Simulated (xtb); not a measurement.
## Geometry relaxation of C₁₁H₁₁W (part 4 of 4)

Continued. System: C₁₁H₁₁W (WCp(C6H6)), multiplicity 2. Method: GFN2-xTB (xtb 6.7.1).  The settings are looser than a standard set-up, so the numbers are not reference values.

Geometry of the input (Å):
```
W  0.0044  0.0502  0.1812
C  1.1726  0.0754  2.0890
C  0.4188  -1.1576  2.1545
C  -0.8849  -0.8788  2.0990
C  -1.0181  0.6236  2.0616
C  0.3150  1.1119  2.0921
H  2.2597  0.0627  2.3084
H  0.9130  -2.1027  2.2510
H  -1.6878  -1.5206  2.2759
H  -1.9237  1.1653  2.2262
H  0.5441  2.2198  2.1628
C  0.3420  1.3173  -1.7346
C  1.4269  0.2891  -1.8144
C  0.9922  -1.1077  -1.8091
C  -0.4129  -1.3596  -1.6933
C  -1.4154  -0.2520  -1.8812
C  -0.9308  1.1313  -1.8214
H  0.8830  2.3393  -1.8291
H  2.4721  0.4747  -1.7662
H  1.5654  -1.8658  -1.9229
H  -0.8850  -2.3872  -1.8199
H  -2.4309  -0.4460  -1.8904
H  -1.6635  1.8780  -1.8367
```

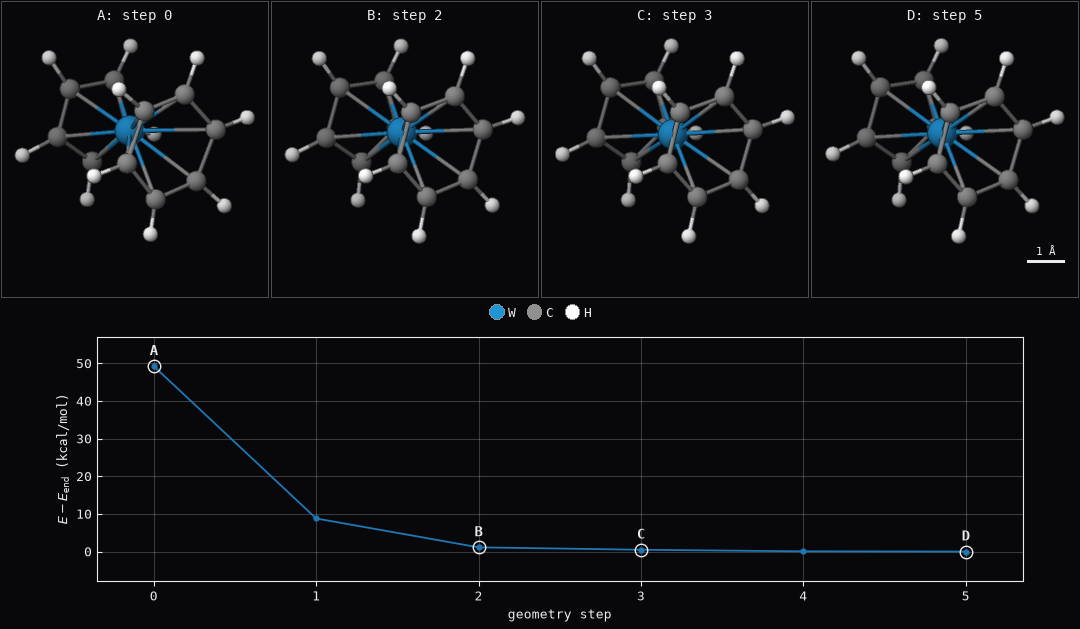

*Frames of the relaxation (ball-and-stick view, seen at a tilt) above the curves, on which the letters mark them (steps are counted from 0).*

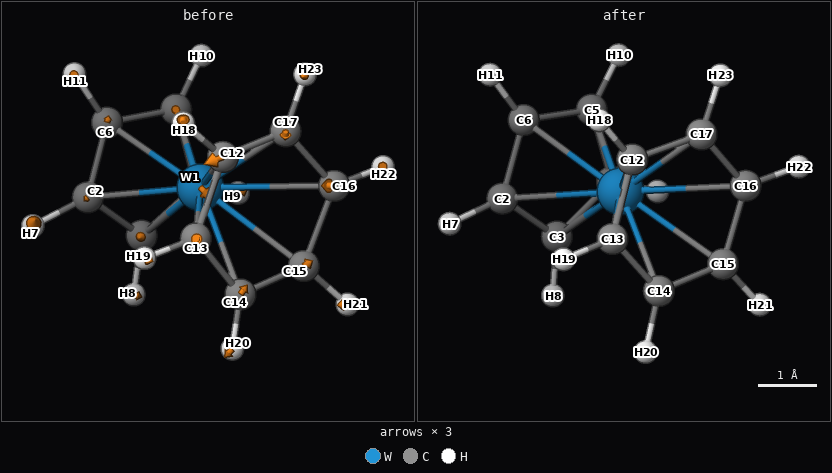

*Before (left) and after (right) the relaxation, at one scale (ball-and-stick view, seen at a tilt). The orange arrows give the displacements, magnified 3 times.*

After 5 geometry steps the energy has fallen by 49.3 kcal/mol. The largest moves after the best rigid fit, 0.13 Å, are those of H7 and C12. By element the largest moves are C 0.13 Å, H 0.13 Å, W 0.11 Å. Among the contacts that change: W1–C16 2.522 → 2.342 Å, W1–C14 2.506 → 2.376 Å, C14–H20 0.957 → 1.086 Å, C12–C17 1.289 → 1.416 Å. Among the angles that change: C13–C12–H18 105.2° → 119.8°, C13–C12–C17 127.8° → 119.6°, C16–C15–H21 112.0° → 119.8°. (Atoms are counted from 1 in the order of the input.)

### Summary

```tsv
quantity	value
outcome	converged
electrons treated	61
total energy	−31.618034 hartree
dispersion energy	−0.022027 hartree
basis functions	65
dipole moment	1.22 D
hardware	1 thread of Intel Xeon @ 2.50GHz (Skylake/Cascade Lake), 189 GiB of memory available, shared host
wall time	0.53 s
peak memory	0.071 GiB
```

Settings noted for this run: method = gfn2-xtb; task = optimise; opt_level = crude; x = {}; partner = base. These settings are looser than, or depart from, a standard set-up, so the numbers are not reference values for this system. Also noted for this run: no spin polarisation: high-spin states lie too high.
